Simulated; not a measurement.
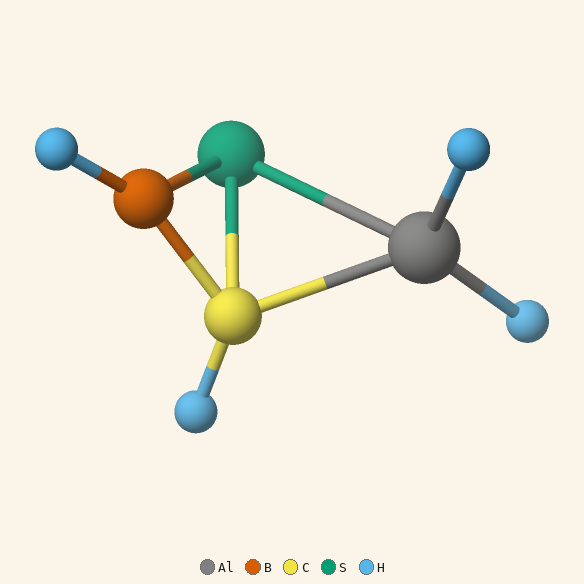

Ball-and-stick drawing of a structure.

The geometry was computed by an optimisation with PBE0-D4/def2-TZVP. No frequency run is at hand to confirm it as a minimum.

Identify the structure.

It has 8 atoms: 1 carbon, 4 hydrogen, 1 aluminium, 1 boron and 1 sulfur (CH₄AlBS). The point group is C1. Coordination, clear cases only: 1 S trigonal pyramidal.

The parts below concern this one geometry. Atoms keep their numbers from picture to picture.

Electronic properties

No frequency run is at hand to confirm it as a minimum. Level of theory: RKS PBE0-D4/def2-TZVPP.

What does the calculation give?

- HOMO energy (Kohn–Sham orbital): −7.70 eV
- LUMO energy (Kohn–Sham orbital): −1.77 eV
- HOMO–LUMO gap: 5.93 eV
- dispersion correction: −15.4 kJ/mol

Charges

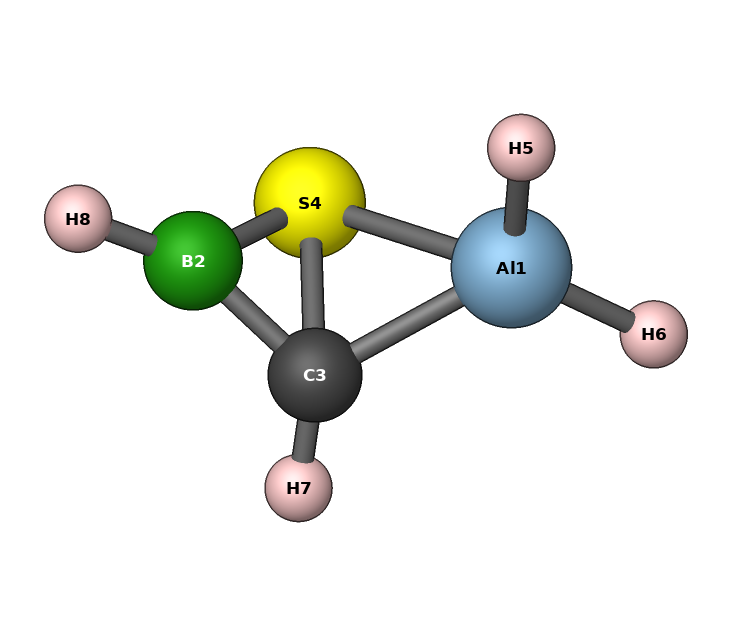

The questions are on Mulliken charges. No frequency run is at hand to confirm it as a minimum. Properties computed with RKS PBE0-D4/def2-TZVP.

Which atom carries the highest charge (most positive or least negative)?

Answer. Al1 (0.29 e).

And the lowest?

Answer. C3 (−0.28 e).

Give the Mulliken charges atom by atom.

| atom | value (e) |
| --- | --- |
| Al1 | 0.29 |
| B2 | 0.10 |
| C3 | −0.28 |
| S4 | −0.13 |
| H5 | −0.11 |
| H6 | −0.11 |
| H7 | 0.16 |
| H8 | 0.08 |

Dipole moment

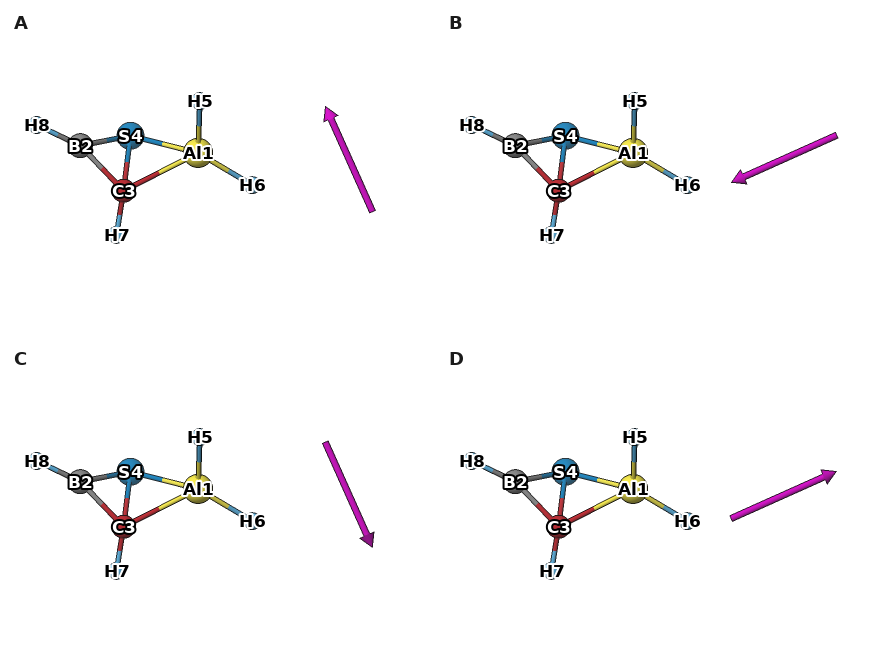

The same molecule four times, each with an arrow. No frequency run is at hand to confirm it as a minimum. Properties computed with RKS PBE0-D4/def2-TZVP.

Which arrow points along the dipole moment, from the negative to the positive end?

Answer. B. The dipole moment is 1.87 D; it points from the side of H6 to the side of H8 (the outermost atoms at the two ends).

Mulliken values depend strongly on the basis set and can even reverse the polarity of a bond.

Wall-clock times with 8 atoms in the input: PBE0-D4/def2-TZVPP, 3.5 s; PBE0-D4/def2-TZVP, 31 s. They ran on 2 threads of Arm Neoverse V1. Launch command: `dft run in.yaml --threads 2 --pin off --events-out ev --progress --plain --max-ram 4352MiB`. The times give a sense of scale, and aren't a controlled comparison. The hosts were shared, and the program was a development build.
